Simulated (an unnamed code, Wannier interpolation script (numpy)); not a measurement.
**Is 2H ZrSe2 monolayer topological?**

Do the filled bands of 2H ZrSe2 monolayer carry a topological index?

Main program and level: unnamed code; PBE, plane waves, spinors with spin–orbit coupling.

## 1. Set-up

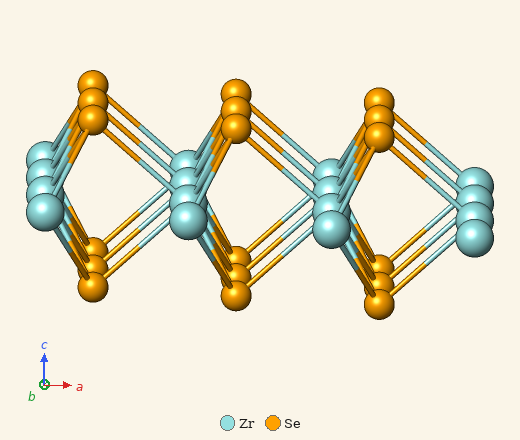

The cell as given, nearly edge on (zirconium light teal, selenium orange). 3×3×1 cells are drawn. Bonds to atoms that aren't drawn are left out. Some periodic images of atoms are drawn too.

The cell holds 3 atoms: 1 Zr and 2 Se. Its edges and angles: a = 3.758 Å, b = 3.758 Å, c = 16.820 Å, α = 90.0°, β = 90.0°, γ = 120.0°. own sheet built from covalent radii, 13 A of vacuum; start for a relaxation. Vacuum lies along c.

 

## 2. Coarse relaxation

The built sheet is only a guess, so atoms and in-plane cell are relaxed first, cheaply: no spin–orbit coupling and a coarse mesh. The height of the cell is held.

Input file input.yaml:

```yaml
crystal:
  lattice:
    - [3.7583, 0.0, 0.0]
    - [-1.87915, 3.254783, 0.0]
    - [0.0, 0.0, 16.82]
  atoms:
    - { symbol: Zr, position: [0.0, 0.0, 0.5] }
    - { symbol: Se, position: [0.33333333, 0.66666667, 0.61357876] }
    - { symbol: Se, position: [0.33333333, 0.66666667, 0.38642124] }
kpoints:
  mp_grid: { grid: [5, 5, 1] }
scf:
  occupations: { method: fermi_dirac, width: 0.05 }
  max_iter: 100
hamiltonian:
  xc: pbe
relax:
  adjacent_minimum: "off"
  f_tol: 0.05
  max_steps: 40
  cell: { fix: [c, alpha, beta] }
```

Launch:

```
$ dft run input.yaml --threads 4 --pin off --max-ram 10240MiB --backend cpu --events-out ev --progress --plain --runs-dir out
```

Numbers of over 12 decimals in the logs are rounded to 6 here.

What it wrote:

```text
Engine: dft, aarch64-unknown-linux-gnu
Pseudopotentials: kind: paw
Pseudopotential: Zr, paw, valence charge 12, recommended cutoff 420 eV (normal), Zr.paw
Pseudopotential: Se, paw, valence charge 16, recommended cutoff 420 eV (normal), Se.paw
Functional definition: PBE
  parameter kappa = 0.804
  parameter beta = 0.066725
  exchange = pbe_x(kappa = kappa, mu = beta*pi^2/3)
[...]
F+E_penalty+E_count = -15125.62766397 eV   max|allowed force component| = 8.009e-3 eV/Å   (the final SCF, on the basis selected at the relaxed cell)
  cell:  # Å, volume = 200.2775 Å³
    - [3.707983, 0, 0.0]
    - [-1.853992, 3.211208, 0.0]
    - [0.0, 0.0, 16.82]
  atoms:
    - { symbol: Zr, position: [3.700743442989876e-17, 3.289549685743081e-17, 0.5] }
    - { symbol: Se, position: [0.333333, 0.666667, 0.600302] }
    - { symbol: Se, position: [0.333333, 0.666667, 0.399698] }
[key lines of the parts left out:]
SCF converged after 6 iterations
Free energy (F): -15125.627664 eV
Fermi energy:    -0.391757 eV
P = ⅓ Tr σ = -0.0127 GPa (-0.127 kbar)
```

It took 3.4 s on 4 threads of Arm Neoverse V2, shared host; peak memory 0.46 GiB; 10 s of CPU time.

The steps of the relaxation:

| step | energy less that of the first step (eV) | largest force component (eV/Å) | pressure (GPa) | volume (Å³) |
| --- | --- | --- | --- | --- |
| 1 | 0.0000 | 2.3264 | -3.74 | 205.75 |
| 2 | -0.5912 | 0.4058 | -0.92 | 204.07 |
| 3 | -0.6096 | 0.1544 | 0.27 | 199.70 |
| 4 | -0.6115 | 0.0082 | -0.01 | 200.28 |
| 5* | -0.6113 | 0.0080 | -0.01 | 200.28 |

Relaxation steps marked * repeat the geometry before them on a plane-wave basis chosen anew for their cell, so energy and pressure can jump there.

The run keeps the 12 symmetry operations that it works with, so distortions that break them were not tested.

| cell as run | before | after | change |
| --- | --- | --- | --- |
| a (Å) | 3.758 | 3.708 | -1.3 % |
| b (Å) | 3.758 | 3.708 | -1.3 % |

The atoms that moved most (Å, along periodic axes as changes of fractional coordinates times the final cell, across vacuum about the mean position):

| atom | dx | dy | dz | length |
| --- | --- | --- | --- | --- |
| Se3 | 0.000 | 0.000 | 0.223 | 0.223 |
| Se2 | 0.000 | 0.000 | -0.223 | 0.223 |

The relaxed structure:

```xyz
3
Lattice="3.7080 0.0000 0.0000 -1.8540 3.2112 0.0000 0.0000 0.0000 16.8200" Properties=species:S:1:pos:R:3
Zr    0.0000    0.0000    8.4100
Se    0.0000    2.1408   10.0971
Se    0.0000    2.1408    6.7229
```

## 3. Relaxation

A finer mesh and a tighter force limit carry the relaxation on; a new start also renews the basis for the changed cell.

Input file input.yaml:

```yaml
crystal:
  lattice:
    - [3.7079832096, 0.0, 0.0]
    - [-1.8539916048, 3.2112076563, 0.0]
    - [0.0, 0.0, 16.82]
  atoms:
    - { symbol: Zr, position: [0.0, 0.0, 0.5] }
    - { symbol: Se, position: [0.3333333333, 0.6666666667, 0.6003019396] }
    - { symbol: Se, position: [0.3333333333, 0.6666666667, 0.3996980604] }
kpoints:
  mp_grid: { grid: [7, 7, 1] }
scf:
  occupations: { method: fermi_dirac, width: 0.05 }
  max_iter: 100
hamiltonian:
  xc: pbe
relax:
  adjacent_minimum: "off"
  f_tol: 0.01
  max_steps: 60
  cell: { fix: [c, alpha, beta] }
```

What it wrote:

```text
[...]
Crystal: 3 atoms, lattice volume = 200.277 Å³
Basis set: ecut = 420 eV, 3933 PW (Γ), exchange–correlation on 50×50×240 points (8 copies of the dense FFT grid, shifted against one another)
Bands: 27, of which v1, the nominal top of the filled ones, is band 22 counted from 1 (21 counted from 0)
Symmetry: 12 space group operations
[...]
k-points: 8 of 49 (time reversal used)
[...]
P = ⅓ Tr σ = -0.0234 GPa (-0.234 kbar)
--- Relaxed structure (1 steps of the walk, 1 accepted, 1 SCFs on fresh bases) ---
[...]
cell:  # Å, volume = 200.2775 Å³
    - [3.707983, 0.0, 0.0]
    - [-1.853992, 3.211208, 0.0]
    - [0.0, 0.0, 16.82]
  atoms:
    - { symbol: Zr, position: [0.0, -2.8783559898885975e-17, 0.500000] }
    - { symbol: Se, position: [0.333333, 0.666667, 0.6003019396] }
    - { symbol: Se, position: [0.333333, 0.666667, 0.399698] }
[key lines of the parts left out:]
SCF converged after 6 iterations
Free energy (F): -15125.631743 eV
Fermi energy:    -0.338779 eV
```

Elapsed: 1.7 s, on 4 threads; peak memory 0.46 GiB.

Little changed from the start: no atom moved by 0.005 Å and no cell edge by 0.1 %.

## 4. The state with spin–orbit coupling, the unnamed code

Spin–orbit coupling can change the order of the bands, so the run uses two-component states.

input.yaml, the sections that differ from step 3:

```yaml
kpoints:
  mp_grid: { grid: [7, 7, 1] }
  band_path:
    path:
      - [0.0, 0.0, 0.0]
      - [0.5, 0.0, 0.0]
      - [0.3333333333, 0.3333333333, 0.0]
      - [0.0, 0.0, 0.0]
    npoints: 15
scf:
  occupations: { method: fermi_dirac, width: 0.05 }
  n_extra_bands: 14
  max_iter: 120
magnetization:
  noncollinear: true
  spin_orbit: true
output:
  write_bands: true
  eigenvalues: true
checkpoint:
  write: ck
# crystal, hamiltonian: as in step 3
# relax: removed
```

What it wrote:

```text
[...]
non-collinear run that drives no moment, with spin-orbit: no starting moment large enough to seed its density (crystal.atoms[].spin), no starting occupations that ask for one, no magnetisation constraint and no magnetic field, so the semilocal B_xc is pinned to zero
Crystal: 3 atoms, lattice volume = 200.277 Å³
Basis set: ecut = 420 eV, 3933 PW (Γ)
[...]
k-point 0: bands = [... 40 lower, -1.0889, -1.0889, -0.9235, -0.9235, 1.2910, 1.2910, 2.7401, 2.7401, ... 10 higher]
  k-point 1: bands = [... 40 lower, -1.3468, -1.3468, -0.7870, -0.7870, 0.9487, 0.9487, 2.6680, 2.6680, ... 10 higher]
  k-point 2: bands = [... 40 lower, -1.4504, -1.4504, -0.9726, -0.9726, 0.2414, 0.2414, 2.6470, 2.6470, ... 10 higher]
  k-point 7: bands = [... 40 lower, -2.3568, -2.1811, -1.2555, -1.2447, 0.5285, 0.6349, 2.3091, 2.3175, ... 10 higher]
[key lines of the parts left out:]
SCF converged after 8 iterations
Magnetization: |M| = 0.0000 μB,  M = (+0.0000, +0.0000, +0.0000) μB
Free energy (F): -15126.821770 eV
Fermi energy:    -0.323411 eV
```

It took 24 s on 4 threads; peak memory 1.1 GiB; 95 s of CPU time.

Numbers from this step:

```yaml
fermi_energy: -0.3234 eV
gap_the_smaller_of_mesh_and_path: 0.746 eV
```

The run, held to time reversal, converged; its Fermi energy lies at -0.32 eV on this program's zero.

## 5. Topological invariants

The run restarts from the converged density, follows the filled states over planes of the zone, and reads parities where the symmetry of the state allows it.

input.yaml, the sections that differ from step 4:

```yaml
kpoints:
  mp_grid: { grid: [7, 7, 1] }
checkpoint:
  read: ck
output:
  topological_invariants: true
# crystal, scf, hamiltonian, magnetization: as in step 4
```

What it wrote:

```text
[...]
Crystal: 3 atoms, lattice volume = 200.277 Å³
Basis set: ecut = 420 eV, 3933 PW (Γ)
Bands: 58, of which v1, the nominal top of the filled ones, is band 44 counted from 1 (43 counted from 0)
Symmetry: 12 space group operations + 12 with time reversal
[...]
k-points: 8 of 49 (time reversal used)
[...]
--- Topological invariants of the lowest 44 bands, as many as the electrons (of this functional, at the state reached) ---
  two sampled axes: the sheet's index is ν = 0
  bands 44 and 45 are separated throughout the plane, as estimated from the states at the SCF's k-points
  smallest direct gap kept (no minimum is searched for): 1.0167 eV, known to 4.0e-4 eV, at k = (0.1890, 0.1890, 0.0000) in reciprocal vectors
  plane       ν
  k3 = 0      0
[key lines of the parts left out:]
Converged-ψ floor refinement (derivative, response, wavefunction or occupation consumer): ⟨swp⟩=7.0  Hψ=3267  notcnv=0
SCF converged after 3 iterations
Magnetization: |M| = 0.0000 μB,  M = (+0.0000, +0.0000, +0.0000) μB
Free energy (F): -15126.821770 eV
Fermi energy:    -0.323447 eV
```

Run time: 29 s. Hardware: 4 threads; peak memory 1.1 GiB.

Planes of the zone:

| normal | place | result |
| --- | --- | --- |
| b3 | centre | ν = 0 |

The Z₂ index is 0: no edge states are protected by time reversal.

## 6. Summary of results

```yaml
direct_gap_between_filled_and_empty_bands: open
z_index_of_the_sheet: 0
```

In words: The Z₂ index is 0: no edge states are protected by time reversal.

[Logs and program files are shortened in this print: banners, set-up blocks, solver, clock and traceback lines can be left out without a mark of their own.]

[Logs are printed without paths, hosts, clocks, repeated set-up lines and the standing remarks that a program may print on its own settings, such as how far it seeks lower states.]

[Hosts, paths, dates, database ids (printed as entryN), source tags and the programs' standing remarks are cut or masked in the printed files.]

[Where a cell is said to come from a database of computed structures, the database is the Materials Project.]

[Lattice constants of own cells that a recipe calls measured were typed without a cited source.]
